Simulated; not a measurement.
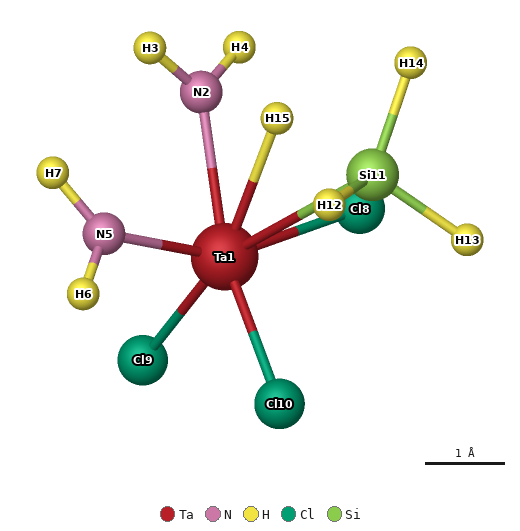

*The input geometry (ball-and-stick view, seen at a tilt; atoms are numbered from 1 in the order of the input). Sticks mark near contacts.*

# TaSiN2H8Cl3: molecular dynamics (part 1 of 3)

The run: molecular dynamics of TaSiN2H8Cl3. Method and program: RKS PBE/def2-SVP.

It belongs to a series of runs on one base structure; here: dynamics from the highest image of the converged band. Figures and captions count atoms from 1; the log counts them from 0 in places.

Input file:
```yaml
crystal:
  periodic: [false, false, false]
  atoms:
    - { symbol: Ta, position_ang: [0.016855, 0.032796, -0.147671] }
    - { symbol: "N", position_ang: [2.125271, 0.302809, -0.028192] }
    - { symbol: H, position_ang: [2.732428, 0.081349, 0.768666] }
    - { symbol: H, position_ang: [2.655998, 0.743929, -0.788185] }
    - { symbol: "N", position_ang: [0.408824, -0.433423, 1.746452] }
    - { symbol: H, position_ang: [-0.32785, -0.907454, 2.285568] }
    - { symbol: H, position_ang: [1.216312, -0.255212, 2.350957] }
    - { symbol: Cl, position_ang: [0.512837, 0.714698, -2.38011] }
    - { symbol: Cl, position_ang: [-1.321227, 1.931762, 0.193397] }
    - { symbol: Cl, position_ang: [-1.847656, -1.406422, -0.185307] }
    - { symbol: Si, position_ang: [1.058602, -2.54888, -1.094036] }
    - { symbol: H, position_ang: [0.741579, -3.548409, -0.013295] }
    - { symbol: H, position_ang: [0.171354, -2.773257, -2.28466] }
    - { symbol: H, position_ang: [2.475773, -2.845066, -1.552389] }
    - { symbol: H, position_ang: [1.784701, -0.945815, -0.510693] }
basis:
  gaussian: { orbitals: def2-SVP }
hamiltonian:
  xc: pbe
md:
  timestep: 0.5
  n_steps: 200
  ensemble: nve
  temperature: 300.0
  initial_velocities: maxwell_boltzmann
  seed: 9900
```

Run on 4 threads of Arm Neoverse V1, 24 GiB of memory available, shared host.

Command:
```bash
dft run input.yaml --threads 4 --pin off --max-ram 5120MiB --backend cpu --events-out ev --progress --plain --runs-dir out
```

The program's output:
```
Engine: dft, aarch64-unknown-linux-gnu
Functional definition: PBE
  parameter kappa = 0.804
  parameter beta = 0.06672455060314922
  exchange = pbe_x(kappa = kappa, mu = beta*pi^2/3)
  correlation = pbe_c(beta = beta)
1893 factors; their error is unknown
mean field evaluation 1: about -50058.2023 eV, gradient 8.7e1 eV
mean field evaluation 2: about -49873.6704 eV, gradient 2.6e2 eV
mean field evaluation 4: about -50066.5369 eV, gradient 5.7e1 eV
mean field evaluation 8: about -50074.2842 eV, gradient 6.3e-1 eV
mean field evaluation 16: about -50074.1588 eV, gradient 1.5e-2 eV
mean field -50074.15880341 eV, -1840.1913945416 hartree, gradient 7.3e-5 eV, S^2 0.000000; 0 other end points of the search recorded, 0 dependent functions left out
the calculation of the forces begins
reference -50074.15887112 eV, -1840.1913970296 hartree; 50, 50 occupied and 122, 122 virtual orbitals, 1893 factors
md step     0: t =     0.00 fs  T =   300.0 K  F+E_penalty+E_count = -50074.15880341 eV  E_kin = 0.504114 eV  conserved = -50073.65468942 eV  (35 SCF iters)
these checks for a lower state are left out or cut short: starts, cluster_reference, orbital_swaps, neighbouring_geometries, increment
1893 factors; their error is unknown
mean field -50074.14870842 eV, -1840.1910235573 hartree, gradient 2.2e-5 eV, S^2 0.000000; 0 other end points of the search recorded, 0 dependent functions left out
the calculation of the forces begins
reference -50074.14877611 eV, -1840.1910260449 hartree; 50, 50 occupied and 122, 122 virtual orbitals, 1893 factors
md step     1: t =     0.50 fs  T =   294.1 K  F+E_penalty+E_count = -50074.14870842 eV  E_kin = 0.494199 eV  conserved = -50073.65450919 eV  (35 SCF iters)
[... from here on the SCF iterations and repeated set-up lines of each step are left out, up to the last step ...]
md step     2: t =     1.00 fs  T =   277.9 K  F+E_penalty+E_count = -50074.12108721 eV  E_kin = 0.467013 eV  conserved = -50073.65407417 eV  (35 SCF iters)
md step     3: t =     1.50 fs  T =   255.4 K  F+E_penalty+E_count = -50074.08273397 eV  E_kin = 0.429201 eV  conserved = -50073.65353275 eV  (35 SCF iters)
md step     4: t =     2.00 fs  T =   231.6 K  F+E_penalty+E_count = -50074.04218615 eV  E_kin = 0.389157 eV  conserved = -50073.65302946 eV  (35 SCF iters)
md step     5: t =     2.50 fs  T =   211.1 K  F+E_penalty+E_count = -50074.00741351 eV  E_kin = 0.354735 eV  conserved = -50073.65267873 eV  (35 SCF iters)
md step     6: t =     3.00 fs  T =   197.2 K  F+E_penalty+E_count = -50073.98396206 eV  E_kin = 0.331407 eV  conserved = -50073.65255531 eV  (35 SCF iters)
md step     7: t =     3.50 fs  T =   191.1 K  F+E_penalty+E_count = -50073.97376881 eV  E_kin = 0.321088 eV  conserved = -50073.65268131 eV  (35 SCF iters)
md step     8: t =     4.00 fs  T =   191.5 K  F+E_penalty+E_count = -50073.97484854 eV  E_kin = 0.321836 eV  conserved = -50073.65301293 eV  (34 SCF iters)
md step     9: t =     4.50 fs  T =   195.6 K  F+E_penalty+E_count = -50073.98204488 eV  E_kin = 0.328609 eV  conserved = -50073.65343569 eV  (35 SCF iters)
md step    10: t =     5.00 fs  T =   199.4 K  F+E_penalty+E_count = -50073.98888685 eV  E_kin = 0.335107 eV  conserved = -50073.65377966 eV  (35 SCF iters)
md step    11: t =     5.50 fs  T =   200.2 K  F+E_penalty+E_count = -50073.99022256 eV  E_kin = 0.336342 eV  conserved = -50073.65388056 eV  (35 SCF iters)
md step    12: t =     6.00 fs  T =   197.0 K  F+E_penalty+E_count = -50073.98469639 eV  E_kin = 0.331028 eV  conserved = -50073.65366838 eV  (34 SCF iters)
md step    13: t =     6.50 fs  T =   191.9 K  F+E_penalty+E_count = -50073.97569278 eV  E_kin = 0.322445 eV  conserved = -50073.65324758 eV  (34 SCF iters)
md step    14: t =     7.00 fs  T =   188.5 K  F+E_penalty+E_count = -50073.96964128 eV  E_kin = 0.316765 eV  conserved = -50073.65287616 eV  (34 SCF iters)
md step    15: t =     7.50 fs  T =   190.0 K  F+E_penalty+E_count = -50073.97212086 eV  E_kin = 0.319319 eV  conserved = -50073.65280157 eV  (35 SCF iters)
md step    16: t =     8.00 fs  T =   197.1 K  F+E_penalty+E_count = -50073.98420795 eV  E_kin = 0.331140 eV  conserved = -50073.65306766 eV  (34 SCF iters)
md step    17: t =     8.50 fs  T =   207.3 K  F+E_penalty+E_count = -50074.00183599 eV  E_kin = 0.348354 eV  conserved = -50073.65348235 eV  (35 SCF iters)
md step    18: t =     9.00 fs  T =   217.1 K  F+E_penalty+E_count = -50074.01861940 eV  E_kin = 0.364836 eV  conserved = -50073.65378323 eV  (35 SCF iters)
md step    19: t =     9.50 fs  T =   223.8 K  F+E_penalty+E_count = -50074.02981620 eV  E_kin = 0.375995 eV  conserved = -50073.65382121 eV  (35 SCF iters)
md step    20: t =    10.00 fs  T =   226.8 K  F+E_penalty+E_count = -50074.03469912 eV  E_kin = 0.381083 eV  conserved = -50073.65361631 eV  (37 SCF iters)
md step    21: t =    10.50 fs  T =   228.0 K  F+E_penalty+E_count = -50074.03637843 eV  E_kin = 0.383079 eV  conserved = -50073.65329963 eV  (35 SCF iters)
md step    22: t =    11.00 fs  T =   230.2 K  F+E_penalty+E_count = -50074.03987605 eV  E_kin = 0.386854 eV  conserved = -50073.65302231 eV  (35 SCF iters)
md step    23: t =    11.50 fs  T =   236.2 K  F+E_penalty+E_count = -50074.04978426 eV  E_kin = 0.396886 eV  conserved = -50073.65289779 eV  (35 SCF iters)
md step    24: t =    12.00 fs  T =   247.2 K  F+E_penalty+E_count = -50074.06844096 eV  E_kin = 0.415459 eV  conserved = -50073.65298185 eV  (35 SCF iters)
md step    25: t =    12.50 fs  T =   262.9 K  F+E_penalty+E_count = -50074.09500147 eV  E_kin = 0.441731 eV  conserved = -50073.65327060 eV  (35 SCF iters)
md step    26: t =    13.00 fs  T =   280.7 K  F+E_penalty+E_count = -50074.12546092 eV  E_kin = 0.471754 eV  conserved = -50073.65370693 eV  (35 SCF iters)
md step    27: t =    13.50 fs  T =   297.2 K  F+E_penalty+E_count = -50074.15355087 eV  E_kin = 0.499366 eV  conserved = -50073.65418524 eV  (34 SCF iters)
md step    28: t =    14.00 fs  T =   308.2 K  F+E_penalty+E_count = -50074.17240609 eV  E_kin = 0.517841 eV  conserved = -50073.65456494 eV  (35 SCF iters)
md step    29: t =    14.50 fs  T =   310.7 K  F+E_penalty+E_count = -50074.17678068 eV  E_kin = 0.522085 eV  conserved = -50073.65469600 eV  (35 SCF iters)
md step    30: t =    15.00 fs  T =   304.0 K  F+E_penalty+E_count = -50074.16534623 eV  E_kin = 0.510872 eV  conserved = -50073.65447416 eV  (35 SCF iters)
md step    31: t =    15.50 fs  T =   290.6 K  F+E_penalty+E_count = -50074.14220339 eV  E_kin = 0.488287 eV  conserved = -50073.65391599 eV  (34 SCF iters)
md step    32: t =    16.00 fs  T =   275.7 K  F+E_penalty+E_count = -50074.11649612 eV  E_kin = 0.463288 eV  conserved = -50073.65320773 eV  (34 SCF iters)
md step    33: t =    16.50 fs  T =   265.9 K  F+E_penalty+E_count = -50074.09947201 eV  E_kin = 0.446813 eV  conserved = -50073.65265894 eV  (34 SCF iters)
md step    34: t =    17.00 fs  T =   266.1 K  F+E_penalty+E_count = -50074.09977020 eV  E_kin = 0.447230 eV  conserved = -50073.65253974 eV  (34 SCF iters)
md step    35: t =    17.50 fs  T =   277.6 K  F+E_penalty+E_count = -50074.11937978 eV  E_kin = 0.466478 eV  conserved = -50073.65290180 eV  (34 SCF iters)
md step    36: t =    18.00 fs  T =   297.1 K  F+E_penalty+E_count = -50074.15286208 eV  E_kin = 0.499316 eV  conserved = -50073.65354586 eV  (34 SCF iters)
md step    37: t =    18.50 fs  T =   319.1 K  F+E_penalty+E_count = -50074.19030285 eV  E_kin = 0.536132 eV  conserved = -50073.65417035 eV  (35 SCF iters)
md step    38: t =    19.00 fs  T =   337.6 K  F+E_penalty+E_count = -50074.22187155 eV  E_kin = 0.567316 eV  conserved = -50073.65455565 eV  (35 SCF iters)
md step    39: t =    19.50 fs  T =   349.1 K  F+E_penalty+E_count = -50074.24127859 eV  E_kin = 0.586641 eV  conserved = -50073.65463747 eV  (34 SCF iters)
md step    40: t =    20.00 fs  T =   352.6 K  F+E_penalty+E_count = -50074.24692354 eV  E_kin = 0.592454 eV  conserved = -50073.65446981 eV  (34 SCF iters)
md step    41: t =    20.50 fs  T =   349.3 K  F+E_penalty+E_count = -50074.24118570 eV  E_kin = 0.587035 eV  conserved = -50073.65415111 eV  (35 SCF iters)
md step    42: t =    21.00 fs  T =   342.3 K  F+E_penalty+E_count = -50074.22889768 eV  E_kin = 0.575116 eV  conserved = -50073.65378205 eV  (36 SCF iters)
md step    43: t =    21.50 fs  T =   334.6 K  F+E_penalty+E_count = -50074.21571933 eV  E_kin = 0.562267 eV  conserved = -50073.65345239 eV  (35 SCF iters)
md step    44: t =    22.00 fs  T =   329.4 K  F+E_penalty+E_count = -50074.20668839 eV  E_kin = 0.553453 eV  conserved = -50073.65323545 eV  (35 SCF iters)
md step    45: t =    22.50 fs  T =   328.4 K  F+E_penalty+E_count = -50074.20504571 eV  E_kin = 0.551863 eV  conserved = -50073.65318265 eV  (34 SCF iters)
md step    46: t =    23.00 fs  T =   332.2 K  F+E_penalty+E_count = -50074.21147162 eV  E_kin = 0.558169 eV  conserved = -50073.65330244 eV  (35 SCF iters)
md step    47: t =    23.50 fs  T =   339.5 K  F+E_penalty+E_count = -50074.22400762 eV  E_kin = 0.570462 eV  conserved = -50073.65354607 eV  (34 SCF iters)
md step    48: t =    24.00 fs  T =   348.2 K  F+E_penalty+E_count = -50074.23888478 eV  E_kin = 0.585081 eV  conserved = -50073.65380352 eV  (35 SCF iters)
md step    49: t =    24.50 fs  T =   356.0 K  F+E_penalty+E_count = -50074.25223682 eV  E_kin = 0.598295 eV  conserved = -50073.65394145 eV  (35 SCF iters)
md step    50: t =    25.00 fs  T =   362.0 K  F+E_penalty+E_count = -50074.26212151 eV  E_kin = 0.608252 eV  conserved = -50073.65386956 eV  (35 SCF iters)
md step    51: t =    25.50 fs  T =   366.7 K  F+E_penalty+E_count = -50074.26977298 eV  E_kin = 0.616150 eV  conserved = -50073.65362312 eV  (35 SCF iters)
md step    52: t =    26.00 fs  T =   372.3 K  F+E_penalty+E_count = -50074.27895163 eV  E_kin = 0.625576 eV  conserved = -50073.65337588 eV  (35 SCF iters)
md step    53: t =    26.50 fs  T =   380.9 K  F+E_penalty+E_count = -50074.29330609 eV  E_kin = 0.639977 eV  conserved = -50073.65332891 eV  (35 SCF iters)
md step    54: t =    27.00 fs  T =   392.7 K  F+E_penalty+E_count = -50074.31340272 eV  E_kin = 0.659857 eV  conserved = -50073.65354565 eV  (35 SCF iters)
md step    55: t =    27.50 fs  T =   405.8 K  F+E_penalty+E_count = -50074.33582354 eV  E_kin = 0.681936 eV  conserved = -50073.65388742 eV  (35 SCF iters)
md step    56: t =    28.00 fs  T =   417.2 K  F+E_penalty+E_count = -50074.35522888 eV  E_kin = 0.701103 eV  conserved = -50073.65412594 eV  (34 SCF iters)
md step    57: t =    28.50 fs  T =   424.7 K  F+E_penalty+E_count = -50074.36775209 eV  E_kin = 0.713630 eV  conserved = -50073.65412192 eV  (34 SCF iters)
md step    58: t =    29.00 fs  T =   428.0 K  F+E_penalty+E_count = -50074.37316213 eV  E_kin = 0.719261 eV  conserved = -50073.65390135 eV  (35 SCF iters)
md step    59: t =    29.50 fs  T =   429.1 K  F+E_penalty+E_count = -50074.37459528 eV  E_kin = 0.720991 eV  conserved = -50073.65360457 eV  (35 SCF iters)
md step    60: t =    30.00 fs  T =   430.4 K  F+E_penalty+E_count = -50074.37653608 eV  E_kin = 0.723159 eV  conserved = -50073.65337733 eV  (33 SCF iters)
md step    61: t =    30.50 fs  T =   434.0 K  F+E_penalty+E_count = -50074.38258459 eV  E_kin = 0.729286 eV  conserved = -50073.65329858 eV  (35 SCF iters)
md step    62: t =    31.00 fs  T =   440.9 K  F+E_penalty+E_count = -50074.39416756 eV  E_kin = 0.740803 eV  conserved = -50073.65336484 eV  (35 SCF iters)
md step    63: t =    31.50 fs  T =   450.5 K  F+E_penalty+E_count = -50074.41050266 eV  E_kin = 0.756989 eV  conserved = -50073.65351323 eV  (35 SCF iters)
md step    64: t =    32.00 fs  T =   461.7 K  F+E_penalty+E_count = -50074.42944601 eV  E_kin = 0.775773 eV  conserved = -50073.65367260 eV  (35 SCF iters)
md step    65: t =    32.50 fs  T =   473.0 K  F+E_penalty+E_count = -50074.44854685 eV  E_kin = 0.794753 eV  conserved = -50073.65379432 eV  (34 SCF iters)
md step    66: t =    33.00 fs  T =   483.2 K  F+E_penalty+E_count = -50074.46582991 eV  E_kin = 0.811973 eV  conserved = -50073.65385643 eV  (33 SCF iters)
md step    67: t =    33.50 fs  T =   491.8 K  F+E_penalty+E_count = -50074.48020902 eV  E_kin = 0.826359 eV  conserved = -50073.65384962 eV  (34 SCF iters)
md step    68: t =    34.00 fs  T =   498.7 K  F+E_penalty+E_count = -50074.49171746 eV  E_kin = 0.837957 eV  conserved = -50073.65376036 eV  (34 SCF iters)
md step    69: t =    34.50 fs  T =   504.7 K  F+E_penalty+E_count = -50074.50170192 eV  E_kin = 0.848110 eV  conserved = -50073.65359236 eV  (34 SCF iters)
md step    70: t =    35.00 fs  T =   511.4 K  F+E_penalty+E_count = -50074.51270561 eV  E_kin = 0.859306 eV  conserved = -50073.65339982 eV  (34 SCF iters)
md step    71: t =    35.50 fs  T =   520.3 K  F+E_penalty+E_count = -50074.52755625 eV  E_kin = 0.874260 eV  conserved = -50073.65329598 eV  (33 SCF iters)
md step    72: t =    36.00 fs  T =   532.2 K  F+E_penalty+E_count = -50074.54762848 eV  E_kin = 0.894243 eV  conserved = -50073.65338520 eV  (34 SCF iters)
md step    73: t =    36.50 fs  T =   546.1 K  F+E_penalty+E_count = -50074.57130663 eV  E_kin = 0.917642 eV  conserved = -50073.65366469 eV  (35 SCF iters)
md step    74: t =    37.00 fs  T =   559.4 K  F+E_penalty+E_count = -50074.59407580 eV  E_kin = 0.940078 eV  conserved = -50073.65399746 eV  (35 SCF iters)
md step    75: t =    37.50 fs  T =   569.1 K  F+E_penalty+E_count = -50074.61058793 eV  E_kin = 0.956385 eV  conserved = -50073.65420294 eV  (35 SCF iters)
md step    76: t =    38.00 fs  T =   573.2 K  F+E_penalty+E_count = -50074.61738695 eV  E_kin = 0.963208 eV  conserved = -50073.65417930 eV  (35 SCF iters)
md step    77: t =    38.50 fs  T =   571.6 K  F+E_penalty+E_count = -50074.61452092 eV  E_kin = 0.960574 eV  conserved = -50073.65394677 eV  (35 SCF iters)
md step    78: t =    39.00 fs  T =   566.4 K  F+E_penalty+E_count = -50074.60532859 eV  E_kin = 0.951724 eV  conserved = -50073.65360505 eV  (35 SCF iters)
md step    79: t =    39.50 fs  T =   560.4 K  F+E_penalty+E_count = -50074.59495878 eV  E_kin = 0.941690 eV  conserved = -50073.65326865 eV  (34 SCF iters)
md step    80: t =    40.00 fs  T =   556.8 K  F+E_penalty+E_count = -50074.58860938 eV  E_kin = 0.935589 eV  conserved = -50073.65302053 eV  (34 SCF iters)
md step    81: t =    40.50 fs  T =   557.8 K  F+E_penalty+E_count = -50074.59017485 eV  E_kin = 0.937267 eV  conserved = -50073.65290789 eV  (34 SCF iters)
md step    82: t =    41.00 fs  T =   564.5 K  F+E_penalty+E_count = -50074.60146154 eV  E_kin = 0.948515 eV  conserved = -50073.65294695 eV  (35 SCF iters)
md step    83: t =    41.50 fs  T =   576.5 K  F+E_penalty+E_count = -50074.62189005 eV  E_kin = 0.968756 eV  conserved = -50073.65313357 eV  (34 SCF iters)
md step    84: t =    42.00 fs  T =   592.2 K  F+E_penalty+E_count = -50074.64857560 eV  E_kin = 0.995136 eV  conserved = -50073.65343964 eV  (35 SCF iters)
md step    85: t =    42.50 fs  T =   608.8 K  F+E_penalty+E_count = -50074.67681961 eV  E_kin = 1.023015 eV  conserved = -50073.65380480 eV  (34 SCF iters)
md step    86: t =    43.00 fs  T =   623.1 K  F+E_penalty+E_count = -50074.70110929 eV  E_kin = 1.046974 eV  conserved = -50073.65413573 eV  (34 SCF iters)
md step    87: t =    43.50 fs  T =   632.2 K  F+E_penalty+E_count = -50074.71660005 eV  E_kin = 1.062275 eV  conserved = -50073.65432463 eV  (35 SCF iters)
md step    88: t =    44.00 fs  T =   634.6 K  F+E_penalty+E_count = -50074.72073337 eV  E_kin = 1.066430 eV  conserved = -50073.65430295 eV  (34 SCF iters)
md step    89: t =    44.50 fs  T =   630.9 K  F+E_penalty+E_count = -50074.71422095 eV  E_kin = 1.060129 eV  conserved = -50073.65409217 eV  (34 SCF iters)
md step    90: t =    45.00 fs  T =   623.0 K  F+E_penalty+E_count = -50074.70061714 eV  E_kin = 1.046798 eV  conserved = -50073.65381865 eV  (34 SCF iters)
md step    91: t =    45.50 fs  T =   613.4 K  F+E_penalty+E_count = -50074.68437833 eV  E_kin = 1.030740 eV  conserved = -50073.65363839 eV  (33 SCF iters)
md step    92: t =    46.00 fs  T =   604.0 K  F+E_penalty+E_count = -50074.66854712 eV  E_kin = 1.014931 eV  conserved = -50073.65361661 eV  (33 SCF iters)
md step    93: t =    46.50 fs  T =   595.2 K  F+E_penalty+E_count = -50074.65377990 eV  E_kin = 1.000101 eV  conserved = -50073.65367925 eV  (33 SCF iters)
md step    94: t =    47.00 fs  T =   586.6 K  F+E_penalty+E_count = -50074.63942064 eV  E_kin = 0.985734 eV  conserved = -50073.65368627 eV  (33 SCF iters)
md step    95: t =    47.50 fs  T =   578.4 K  F+E_penalty+E_count = -50074.62554207 eV  E_kin = 0.971985 eV  conserved = -50073.65355746 eV  (34 SCF iters)
md step    96: t =    48.00 fs  T =   571.8 K  F+E_penalty+E_count = -50074.61413765 eV  E_kin = 0.960806 eV  conserved = -50073.65333188 eV  (34 SCF iters)
md step    97: t =    48.50 fs  T =   568.6 K  F+E_penalty+E_count = -50074.60858488 eV  E_kin = 0.955461 eV  conserved = -50073.65312430 eV  (34 SCF iters)
md step    98: t =    49.00 fs  T =   570.7 K  F+E_penalty+E_count = -50074.61195513 eV  E_kin = 0.958914 eV  conserved = -50073.65304108 eV  (34 SCF iters)
md step    99: t =    49.50 fs  T =   578.6 K  F+E_penalty+E_count = -50074.62539663 eV  E_kin = 0.972273 eV  conserved = -50073.65312327 eV  (35 SCF iters)
md step   100: t =    50.00 fs  T =   591.6 K  F+E_penalty+E_count = -50074.64747264 eV  E_kin = 0.994132 eV  conserved = -50073.65334059 eV  (34 SCF iters)
md step   101: t =    50.50 fs  T =   607.6 K  F+E_penalty+E_count = -50074.67457831 eV  E_kin = 1.020954 eV  conserved = -50073.65362418 eV  (34 SCF iters)
md step   102: t =    51.00 fs  T =   623.7 K  F+E_penalty+E_count = -50074.70198841 eV  E_kin = 1.048087 eV  conserved = -50073.65390106 eV  (34 SCF iters)
md step   103: t =    51.50 fs  T =   637.3 K  F+E_penalty+E_count = -50074.72500479 eV  E_kin = 1.070888 eV  conserved = -50073.65411679 eV  (34 SCF iters)
md step   104: t =    52.00 fs  T =   646.1 K  F+E_penalty+E_count = -50074.73989866 eV  E_kin = 1.085671 eV  conserved = -50073.65422799 eV  (34 SCF iters)
```

Cost: the PBE/def2-SVP dynamics run behind this (15 atoms in its input) took 13 min on 4 threads of Arm Neoverse V1. The machine was shared, so the time is rough. The program was a development build.
